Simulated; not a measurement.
# In₂S₂ bilayer: electron bands

In₂S₂ bilayer, with a = 3.872 Å in the plane. The bands below were computed with r²SCAN (a plane-wave cutoff of 500 eV and 12 × 12 × 1 k-points). Zero is the top of the valence band.

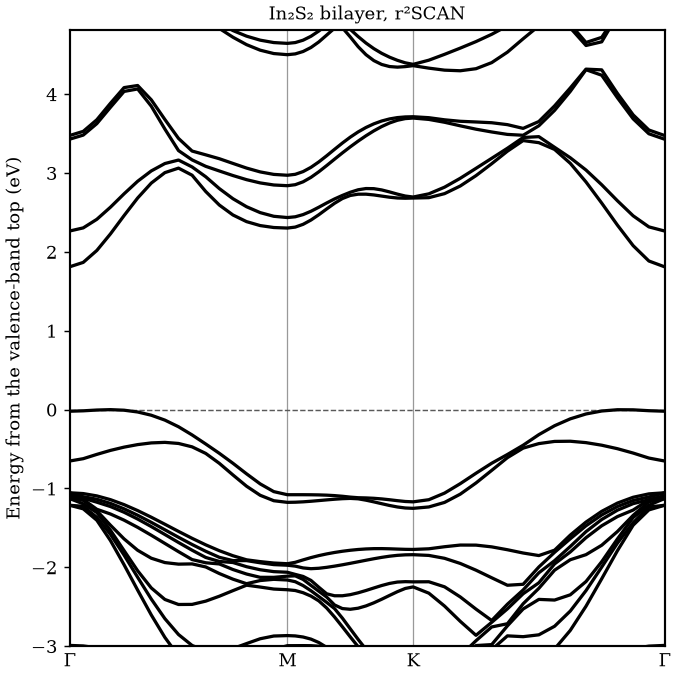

Along this path the valence-band top lies between Γ and M (about 19 % of the way from Γ) and the conduction-band bottom at Γ. The gap between them is 1.81 eV and indirect; the smallest vertical gap is 1.83 eV, at Γ. Another maximum, between Γ and K (about 19 % of the way from Γ), lies only 1 meV lower. Spin–orbit coupling is left out.

| point | highest filled (eV) | lowest empty (eV) | difference (eV) |
| --- | --- | --- | --- |
| Γ | −0.02 | 1.81 | 1.83 |
| M | −1.08 | 2.30 | 3.38 |
| K | −1.17 | 2.68 | 3.85 |

Run time: 68 s on 4 threads of Arm Neoverse V1, shared host (SCF, bands and DOS, r2SCAN-D4, InS, 8 atoms, k-mesh 12×12×1, cutoff 500 eV).
